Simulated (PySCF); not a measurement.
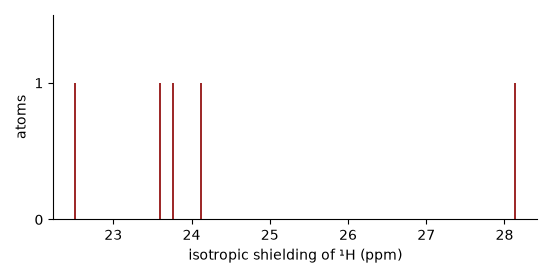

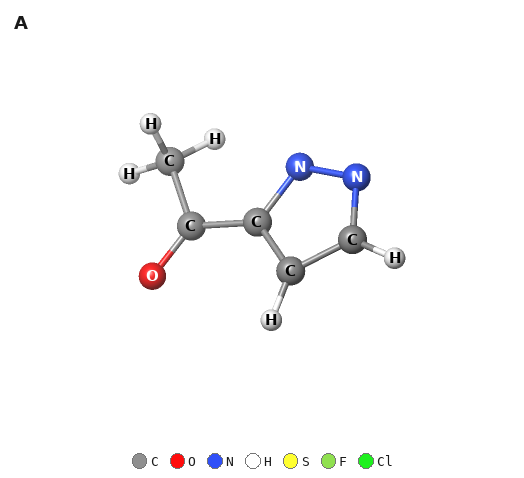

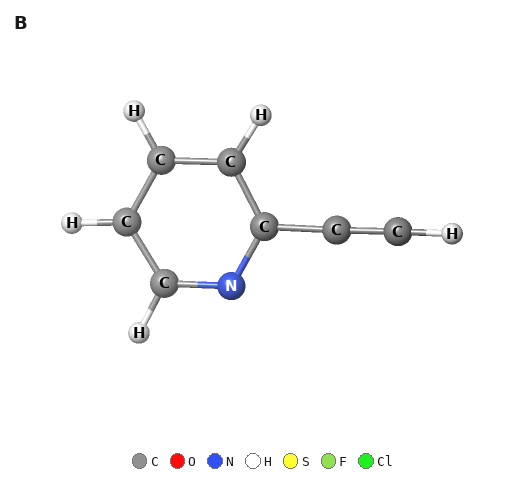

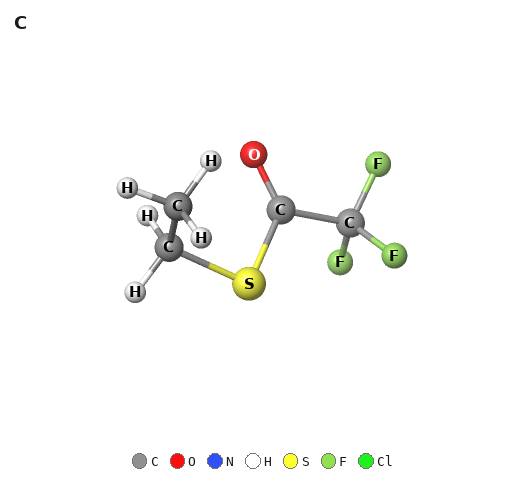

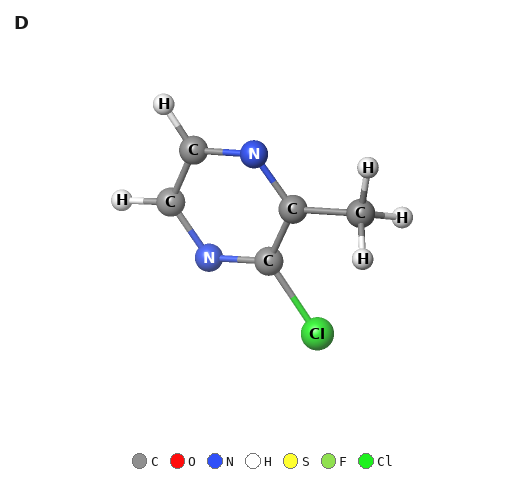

The sticks are computed shieldings of one of the molecules, for one fixed geometry (PBE0-D3(BJ)/def2-SVP) with near-equal lines merged to their mean. Low shielding means a high chemical shift. Method: GIAO PBE0/pcSseg-1 NMR shielding, non-relativistic, gas phase (PySCF 2.14.0).

**Which molecule gives this pattern?**

B, `C#Cc1ccccn1`. Its 5 H atoms give lines at 22.51, 23.60, 23.76, 24.12, 28.14 ppm.

Time and hardware: 4 timed runs behind this (PBE0/pcSseg-1 NMR shielding; inputs of 13 to 14 atoms) needed 15 to 24 s of wall time each, on one thread (processor not recorded).
